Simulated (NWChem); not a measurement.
BH$_{3}$: single-point calculation

The run: single-point calculation of BH$_{3}$, SMILES [H]B([H])[H]. Method and program: M11/jorge-TZP-DKH, RKS, sfX2C (NWChem 7.3.0).

The geometry comes from this level: GFN2-xTB.

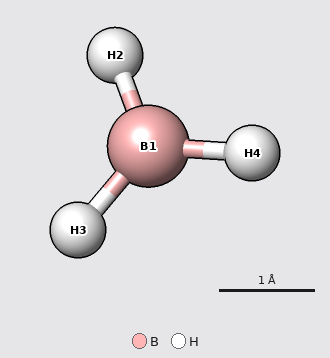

Fig. 1: The structure (ball-and-stick view, seen at a tilt; atoms are numbered from 1 in the order of the input). Bond lengths as drawn: B–H 1.16 Å.

### Results in brief

| quantity | value |
| --- | --- |
| outcome | converged |
| total energy | −26.592188 hartree |
| basis functions | 73 |
| HOMO | −12.66 eV |
| LUMO | 0.39 eV |
| dipole moment | 0.00 D |
| hardware | 1 thread of Intel Xeon @ 2.60GHz (Ice Lake), 24 GiB of memory available, shared host |
| wall time | 14 s |
| peak memory | 0.11 GiB |

### Input file
```python
from ase import Atoms
from ase.calculators.nwchem import NWChem

molecule = Atoms(['B', 'H', 'H', 'H'], positions=[
    [0.000060, 0.000030, -0.001400],
    [1.163870, -0.030320, 0.015280],
    [-0.555340, 1.023410, -0.018650],
    [-0.608600, -0.993120, 0.004770],
])

calc = NWChem(
    label='job',
    theory='dft',
    memory='2200 mb',
    basis='jorge-TZP-DKH',
    basispar='spherical bse',
    relativistic={'x2c': 'on'},
    dft={'xc': 'm11', 'mult': '1', 'grid': 'fine', 'mulliken': None},
    task='energy',
)
molecule.calc = calc

e = molecule.get_potential_energy()
print(f"E = {e:.6f} eV")
print("dipole (e A):", molecule.get_dipole_moment().round(4))
```

### File job.nwi
```
title "job"

permanent_dir job

scratch_dir job

start job

geometry units angstrom nocenter noautosym noautoz
  B  6.0000000000000002e-05 3.0000000000000001e-05 -1.4000000000000000e-03
  H  1.1638700000000000e+00 -3.0320000000000000e-02 1.5280000000000000e-02
  H  -5.5533999999999994e-01 1.0234099999999999e+00 -1.8650000000000000e-02
  H  -6.0860000000000003e-01 -9.9312000000000000e-01 4.7699999999999999e-03
end

memory 2200 mb

basis spherical bse noprint
   * library jorge-TZP-DKH
end

relativistic
  x2c on
end
dft
  xc m11
  mult 1
  grid fine
  mulliken
end

task dft energy
```

Command:
```bash
export ASE_NWCHEM_COMMAND="nwchem PREFIX.nwi > PREFIX.nwo"
python run.py
```

### The program's output
```
E = -723.610285 eV
dipole (e A): [ 0.0001  0.0001 -0.0008]
```

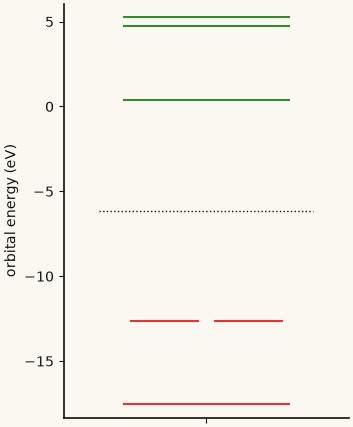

Fig. 2: Orbital energies near the frontier; the dotted line parts filled from empty levels, and levels within 0.02 eV of each other stand side by side. Highest filled −12.66 eV, lowest empty 0.39 eV, 13.05 eV apart.

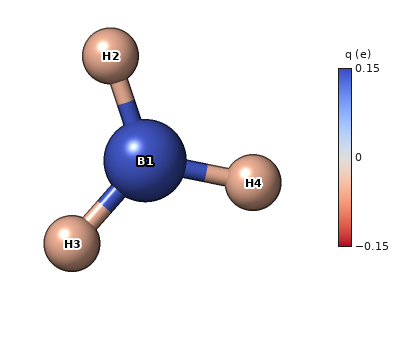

Fig. 3: Löwdin charges, as the colour of each atom (ball-and-stick view, seen on its broad side; atoms are numbered from 1 in the order of the input). By element: B +0.14 and H −0.05 e.
